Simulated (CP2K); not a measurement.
# C3H9ClSn (SMILES [CH3][Sn]([CH3])([CH3])[Cl]): a chain of runs

Aim: a structure relaxation (GFN1-xTB), then the harmonic vibrations of C3H9ClSn. 

The calculation is run with CP2K 2026.2.

3 further runs of the same task are left out: 3 set aside as unsound or not needed.

## 1. Starting point

The species is C3H9ClSn (14 atoms), meant as a singlet with charge 0. As SMILES, `[CH3][Sn]([CH3])([CH3])[Cl]`. Geometry: a GFN2-xTB relaxation, a rough one for these elements and not checked as a minimum. The run starts from this shape.

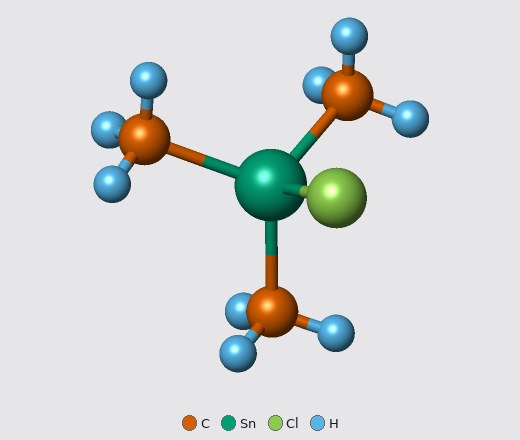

The structure, seen from a chosen angle (carbon orange, tin teal, chlorine green, hydrogen blue).

## 2. A structure relaxation at GFN1-xTB (run 1)

The input, qs.inp:

```
&GLOBAL
   PROJECT_NAME qs
   RUN_TYPE GEO_OPT
   PRINT_LEVEL LOW
&END GLOBAL
&FORCE_EVAL
   METHOD QUICKSTEP
   &DFT
      &QS
         METHOD XTB
         EPS_DEFAULT 1.0E-10
         &XTB
            GFN_TYPE 1
            CHECK_ATOMIC_CHARGES F
         &END XTB
      &END QS
      &POISSON
         PERIODIC NONE
         POISSON_SOLVER ANALYTIC
      &END POISSON
      &SCF
         SCF_GUESS ATOMIC
         EPS_SCF 1.0E-07
         MAX_SCF 100
         ADDED_MOS 2
         &DIAGONALIZATION
            ALGORITHM STANDARD
         &END DIAGONALIZATION
         &MIXING
            METHOD BROYDEN_MIXING
            ALPHA 0.4
            NBUFFER 8
         &END MIXING
         &SMEAR ON
            METHOD FERMI_DIRAC
            ELECTRONIC_TEMPERATURE [K] 300
         &END SMEAR
      &END SCF
      &PRINT
         &MOMENTS
            PERIODIC F
            REFERENCE COM
            MAX_MOMENT 1
         &END MOMENTS
         &MULLIKEN OFF
         &END MULLIKEN
         &HIRSHFELD OFF
         &END HIRSHFELD
      &END PRINT
   &END DFT
   &SUBSYS
      &CELL
         ABC 17.1 16.6 16.5
         PERIODIC NONE
      &END CELL
      &COORD
         C     -1.956460     0.850070    -0.090000
         Sn     0.113270     0.133410    -0.342950
         C      1.522530     1.008440     1.110360
         C      0.268060    -2.058780    -0.512690
         Cl     0.793900     0.955150    -2.418510
         H     -2.575700     0.452390    -0.886190
         H     -2.351520     0.527150     0.866010
         H     -1.975950     1.932970    -0.137180
         H      2.532530     0.699080     0.866180
         H      1.280770     0.678460     2.113850
         H      1.465290     2.090030     1.065820
         H     -0.009960    -2.526940     0.423940
         H      1.286770    -2.332760    -0.761900
         H     -0.393530    -2.408670    -1.296750
      &END COORD
      &TOPOLOGY
         &CENTER_COORDINATES
         &END CENTER_COORDINATES
      &END TOPOLOGY
   &END SUBSYS
&END FORCE_EVAL
&MOTION
   &GEO_OPT
      OPTIMIZER BFGS
      MAX_ITER 100
      MAX_FORCE 1.0E-04
      RMS_FORCE 6.7E-05
   &END GEO_OPT
   &PRINT
      &TRAJECTORY
         &EACH
            GEO_OPT 1
         &END EACH
      &END TRAJECTORY
      &FORCES ON
         &EACH
            GEO_OPT 1
         &END EACH
      &END FORCES
      &RESTART OFF
      &END RESTART
      &RESTART_HISTORY OFF
      &END RESTART_HISTORY
   &END PRINT
&END MOTION
```

The run is started by

```console
$ OMP_NUM_THREADS=1 cp2k.psmp -i qs.inp > qs.out 2>&1
```

Output:

```text
CP2K| version string:                                       CP2K version 2026.2
[...]
 GLOBAL| Method name                                                        CP2K
[...]
 GLOBAL| Run type                                                        GEO_OPT
[...]
                             - Atoms:                                         14
[...]
                             - Spherical basis functions:                     48
[...]
 Number of electrons:                                                         32
[...]
     1 NoMix/Diag. 0.40E+00    0.0     0.15574022       -17.9409559664 -1.79E+01
[...]
  *** SCF run converged in    33 steps ***
[...]
 ENERGY| Total FORCE_EVAL ( QS ) energy [hartree]            -17.950316659526919
[...]
 OPT| Step number                                                              0
[...]
 OPT| Total energy [hartree]                                      -17.9503166595
[...]
 OPT| Step number                                                              9
[...]
 OPT| Total energy [hartree]                                      -17.9506839008
[...]
 OPT| Step number                                                             10
[...]
 OPT| Total energy [hartree]                                      -17.9506844577
[...]
 ***                    GEOMETRY OPTIMIZATION COMPLETED                      ***
[...]
    35 Broy./Diag. 0.40E+00    0.0     0.00000002       -17.9506844895 -2.41E-08
  *** SCF run converged in    35 steps ***
[...]
  Fermi energy:                                                -0.29878143343531
[...]
 TB_DIPOLE| Moment [Debye]         -0.72944114      -0.88132983       2.23347631
 TB_DIPOLE| Derivative [a.u.]       0.00000000       0.00000000       0.00000000
 ENERGY| Total FORCE_EVAL ( QS ) energy [hartree]            -17.950684489490541
[...]
```

Run time: 1.4 s. Hardware: 1 thread of Intel Xeon 6975P-C (Granite Rapids), shared host; peak memory 0.19 GiB.

The path in brief:

```
step  energy from the first frame kept (eV)  largest force (eV/Å)
   1                                 0.0000                0.0744
   2                                -0.0015                0.0485
   3                                -0.0027                0.0405
   4                                -0.0029                0.0252
   5                                -0.0031                0.0157
   6                                -0.0032                0.0150
   7                                -0.0035                0.0234
   8                                -0.0038                0.0218
   9                                -0.0039                0.0088
  10                                -0.0039                0.0015
  11                                -0.0039                0.0015
```

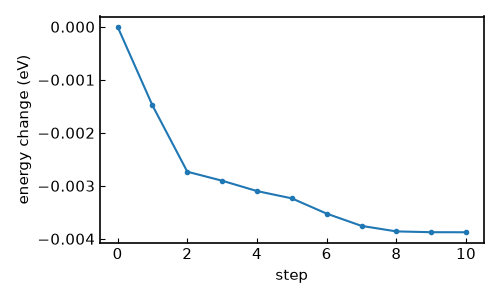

Energy along the run.

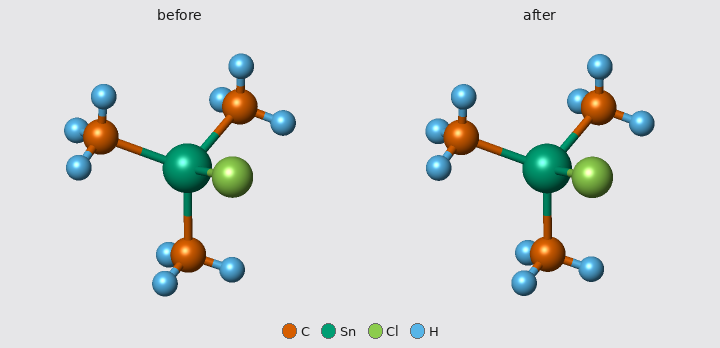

Before and after, at one scale.

After the run. Bond lengths: C1–Sn2 2.183 Å, Sn2–C3 2.183 Å, Sn2–C4 2.183 Å, Sn2–Cl5 2.347 Å, C1–H6 1.083 Å, C1–H7 1.084 Å, C1–H8 1.083 Å, C3–H9 1.083 Å, C3–H10 1.084 Å, C3–H11 1.083 Å, C4–H12 1.084 Å, C4–H13 1.083 Å, C4–H14 1.083 Å. Some angles: C1–Sn2–C3 113.1°, C1–Sn2–C4 113.1°, C1–Sn2–Cl5 105.5°, C3–Sn2–C4 113.2°, C3–Sn2–Cl5 105.5°, C4–Sn2–Cl5 105.5°, Sn2–C1–H6 110.0°, Sn2–C1–H7 109.2°, Sn2–C1–H8 110.0°, Sn2–C3–H9 110.0°.

## 3. Vibrational wavenumbers at GFN1-xTB (run 2)

The input, run.inp:

```
&global
  project_name run
  run_type VIBRATIONAL_ANALYSIS
  print_level LOW
&end global

&vibrational_analysis
  dx 0.01
  intensities T
  nproc_rep 1
  &print
    &program_run_info ON
    &end program_run_info
  &end print
&end vibrational_analysis

&force_eval
  method QUICKSTEP
  &dft
    charge 0
    multiplicity 1
    &qs
      method XTB
      eps_default 1.0E-10
      &xtb
        gfn_type 1
        check_atomic_charges F
      &end xtb
    &end qs
    &poisson
      periodic NONE
      poisson_solver ANALYTIC
    &end poisson
    &scf
      scf_guess ATOMIC
      eps_scf 1.0E-08
      max_scf 100
      added_mos 2
      &diagonalization
        algorithm STANDARD
      &end diagonalization
      &mixing
        method BROYDEN_MIXING
        alpha 0.4
        nbuffer 8
      &end mixing
      &smear ON
        method FERMI_DIRAC
        electronic_temperature [K] 300
      &end smear
    &end scf
    &print
      &moments
        periodic F
        reference COM
        max_moment 1
      &end moments
      &mulliken OFF
      &end mulliken
      &hirshfeld OFF
      &end hirshfeld
    &end print
  &end dft
  &subsys
    &cell
      abc [angstrom] 17.1 16.6 16.5
      periodic NONE
    &end cell
    &coord
      C      6.637019     9.359501     8.310805
      Sn     8.687644     8.657856     8.048908
      C     10.078023     9.514735     9.497618
      C      8.837440     6.485251     7.894888
      Cl     9.370793     9.482153     5.960102
      H      6.006192     8.960651     7.525514
      H      6.264930     9.023616     9.271426
      H      6.608639    10.441982     8.276839
      H     11.090104     9.203185     9.268883
      H      9.815409     9.170431    10.490871
      H     10.022068    10.596317     9.469510
      H      8.554546     6.039976     8.841333
      H      9.855184     6.199856     7.657259
      H      8.174198     6.122859     7.118655
    &end coord
    &topology
      &center_coordinates
      &end center_coordinates
    &end topology
  &end subsys
&end force_eval
```

The run is started by

```console
$ OMP_NUM_THREADS=1 cp2k.psmp run.inp > run.out
```

Output:

```text
CP2K| version string:                                       CP2K version 2026.2
[...]
 GLOBAL| Method name                                                        CP2K
[...]
 GLOBAL| Run type                                           VIBRATIONAL_ANALYSIS
[...]
                             - Atoms:                                         14
[...]
                             - Spherical basis functions:                     48
[...]
  Dipole moment [Debye]
    X=    0.00014151 Y=   -0.00578737 Z=   -0.00008388     Total=     0.00578971
 VIB| REPLICA Nr.    1- Energy and Forces for particle:    4  coordinate: Z - DZ
[...]
 VIB|Frequency (cm^-1)  5.8947583342E+01    6.3048235773E+01    6.4288898254E+01
 VIB|IR int (KM/Mole)   3.7021610492E-04    1.6926197137E-02    1.1100498344E-02
[...]
 VIB|Frequency (cm^-1)  3.1249227222E+03    3.1249695109E+03    3.1250093935E+03
 VIB|IR int (KM/Mole)   7.6998167476E-01    1.4534913398E+00    2.6394157968E+00
[...]
 VIB|Frequency (cm^-1)  3.1258645441E+03    3.1260365643E+03    3.1260995693E+03
 VIB|IR int (KM/Mole)   1.4035595423E+00    1.5727198398E+00    5.7179388580E-01
[...]
```

It took 5.4 s on 1 thread of Intel Xeon 6975P-C (Granite Rapids), shared host; peak memory 0.21 GiB.

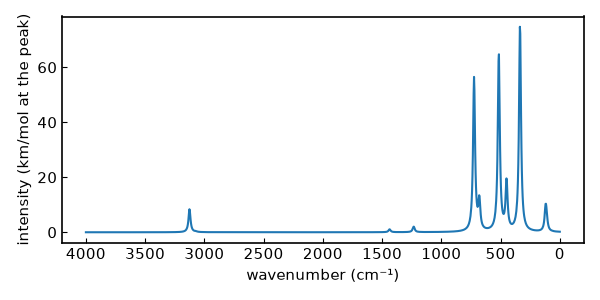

Harmonic infrared spectrum, unscaled, lines broadened by 10 cm⁻¹.

## 4. Outcome

| quantity | value |
| --- | --- |
| run 1, GFN1-xTB: total energy at the end | -17.95068 Eh |
| run 1, GFN1-xTB: dipole moment (from atomic charges alone) | 2.51 D |
| run 1, GFN1-xTB: dispersion energy | -13.81 kJ/mol |
| run 2, GFN1-xTB: lowest harmonic wavenumber | 59 cm⁻¹ |
| run 2, GFN1-xTB: highest harmonic wavenumber | 3126 cm⁻¹ |
| run 2, GFN1-xTB: zero-point energy | 281.4 kJ/mol |

What this shows: The dipole (run 1, GFN1-xTB) comes from point charges on the atoms alone, without atomic dipoles, so it is partial. The optimisation (run 1, GFN1-xTB) took 10 steps and changed the energy by -0.010 eV. All 36 modes (run 2, GFN1-xTB) are real, so the shape is a minimum at this level.
